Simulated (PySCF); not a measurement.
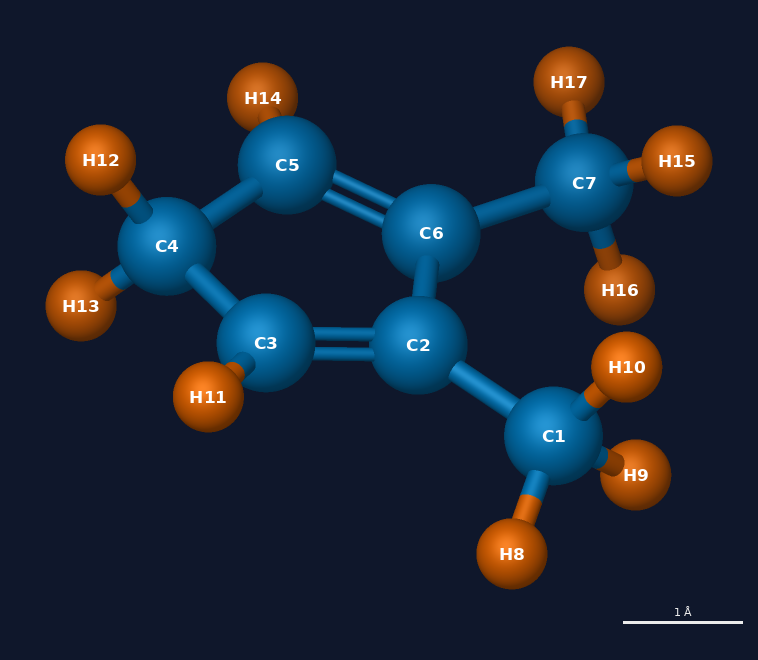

Numbered structure. Geometry: a distorted geometry made from a computed GFN2-xTB structure, not a minimum.

What are the angles C1–C2–C6, C2–C1–H8, C2–C3–H11, C2–C6–C5, C2–C6–C7, C3–C2–C6, C3–C4–H12, C3–C4–H13, C4–C5–C6, C4–C5–H14, C5–C4–H13, C6–C7–H15?

| angle | degrees |
| --- | --- |
| C1–C2–C6 | 122.3 |
| C2–C1–H8 | 111.0 |
| C2–C3–H11 | 130.5 |
| C2–C6–C5 | 108.4 |
| C2–C6–C7 | 127.0 |
| C3–C2–C6 | 106.7 |
| C3–C4–H12 | 107.8 |
| C3–C4–H13 | 118.7 |
| C4–C5–C6 | 109.6 |
| C4–C5–H14 | 125.0 |
| C5–C4–H13 | 108.9 |
| C6–C7–H15 | 107.5 |

The PBE0/pcSseg-1 NMR shielding run behind this (17 atoms in its input) took 24 s of wall time on one thread of Intel Xeon Platinum 8488C, with a peak memory of 0.74 GiB. The host was shared, so the time is rough.
